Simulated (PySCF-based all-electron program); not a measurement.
```xyz
11
charge 0, multiplicity 1
Fe    0.0000    0.0000    0.0000
C    -0.4576    0.0000    1.7211
O    -0.8454    0.0000    2.8045
C    -0.4577    0.0000   -1.7210
O    -0.8452    0.0000   -2.8044
C     1.1592    1.3786    0.0006
O     1.8690    2.2850   -0.0004
C     1.1593   -1.3786    0.0006
O     1.8689   -2.2850   -0.0004
H    -1.1414    1.0092    0.0001
H    -1.1414   -1.0092    0.0001
```

Geometry: a fixed input geometry, not necessarily a minimum.

Describe the molecule in this file.

The molecule is C₄H₂FeO₄. Coordination, clear cases only: 4 C linear.

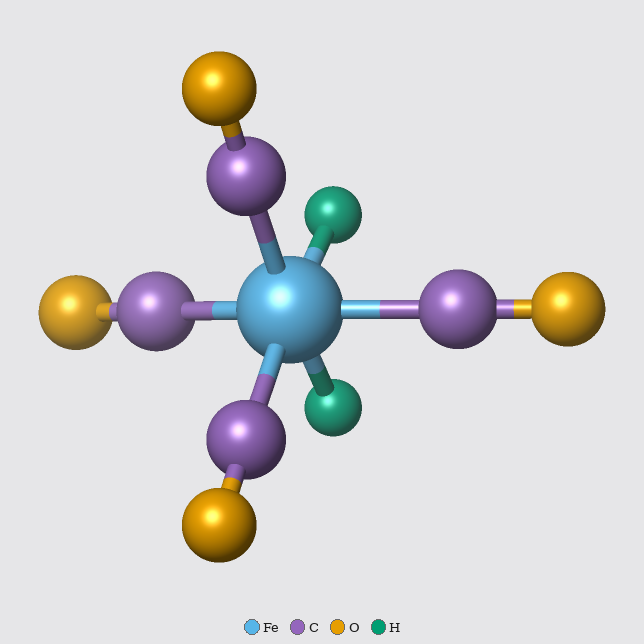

(Drawn from a calculation with PySCF-based all-electron program.)
